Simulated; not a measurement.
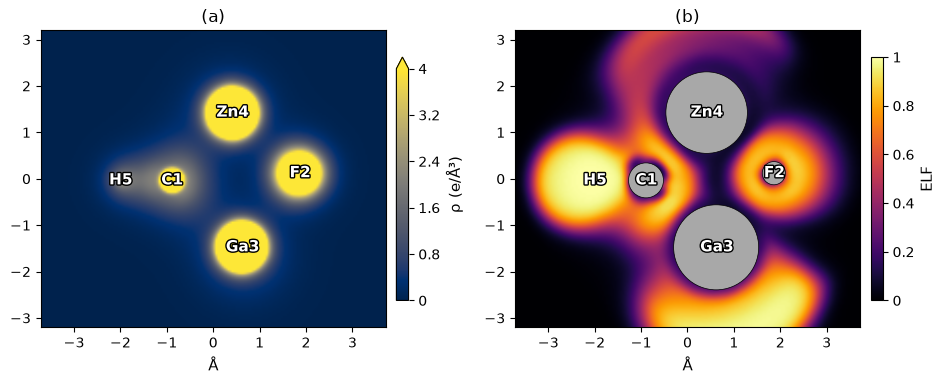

Figure 1: CHFGaZn (doublet). (a) electron density; (b) ELF on the molecular plane. Grey discs cover the atomic cores in the ELF map.

Geometry: PBE0-D3(BJ)/def2-SVP; ⟨S²⟩ = 0.87, above the pure value of 0.75.

Computed with isolated molecule in a Gaussian basis; Kohn-Sham density functional theory, functional PBE0.

```xyz
5

C    -0.0823   -0.9033   -0.3222
F    -1.7141    1.2958    0.0264
Ga   -2.1027   -0.5464   -0.7200
Zn    0.1649    0.9101    0.3788
H     0.6159   -1.7490   -0.4363
```

Q: Read the bonding off the picture.

A:
- The plane passes through C, F, Ga, Zn and H nuclei.
- Zn–F (1.95 Å): ρ at the midpoint is about 0.53 e/Å³; the ELF is about 0.10 at the midpoint.
- C–Zn (1.96 Å): ρ is about 0.68 e/Å³ halfway; the ELF peaks at about 0.85 in the valence shell of C, 0.7 Å from its nucleus, and is about 0.35 at the midpoint.
- Ga–F (2.03 Å): the density is about 0.47 e/Å³ at the midpoint; the ELF is about 0.15 at the midpoint.
- C–Ga (2.09 Å): the density is about 0.59 e/Å³ at the midpoint; the ELF peaks at about 0.90 in the valence shell of C, 0.7 Å from its nucleus, and is about 0.45 at the midpoint.
- C–H (1.10 Å): the density is about 2 e/Å³ at the midpoint; the ELF climbs to about 1 towards the hydrogen, as it does in any bond to H; an ordinary covalent bond to hydrogen.
- The ELF also peaks beside F2, away from the bonds: non-bonding electrons, paired or unpaired.

The run behind this (5 atoms in its input) took 26 s of wall time on 2 threads of Arm Neoverse V2. Launch command: `dft run input.yaml --threads 2 --pin off --max-ram 4350MiB --events-out events.jsonl --progress --plain --runs-dir runs`. The host was shared, and the program was a development build.
